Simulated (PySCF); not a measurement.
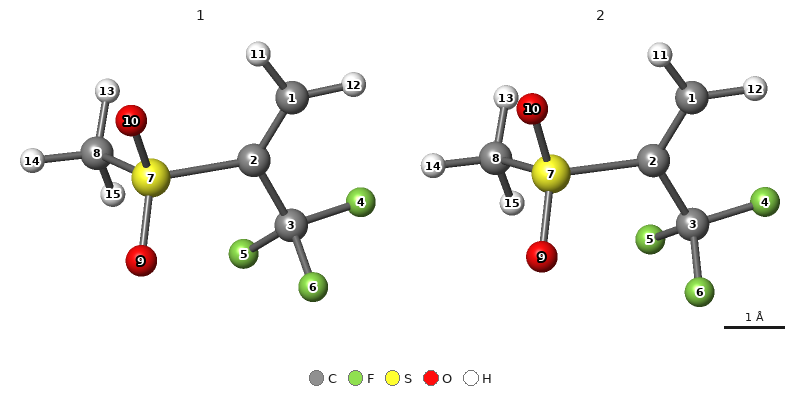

Two geometries of C$_{4}$H$_{5}$F$_{3}$O$_{2}$S, drawn at one scale. One is the start of a relaxation, the other its converged end. A ball-and-stick model, seen at a tilt.

The calculation used PBE0-D3(BJ)/def2-SVP geometry optimisation, gas phase (PySCF). 

Which geometry has the lower energy?

Structure 2 is the relaxed one. The start comes from GFN2-xTB. Its atoms were then displaced at random by about 0.01 Å. After 16 geometry steps the energy has fallen by 5.56 kcal/mol. The atom that moves furthest after the best rigid fit is F5 (0.34 Å). Largest moves by element: F 0.34 Å, O 0.21 Å, H 0.16 Å, C 0.09 Å, S 0.07 Å. Some distances before and after: C3–F4 1.385 → 1.334 Å, C1–C2 1.302 → 1.330 Å, S7–C8 1.806 → 1.780 Å, C2–C3 1.482 → 1.506 Å. Among the angles between lasting bonds that change: C2–C1–H12 125.9° → 121.0°, C1–C2–S7 121.8° → 117.9°, C3–C2–S7 114.5° → 118.4°.

Time and hardware: the PBE0-D3(BJ)/def2-SVP geometry optimisation behind this (15 atoms in its input) needed 7.4 min on one thread of Arm Neoverse N1, with a peak memory of 0.71 GiB. The host was shared with other jobs, which can slow a run.
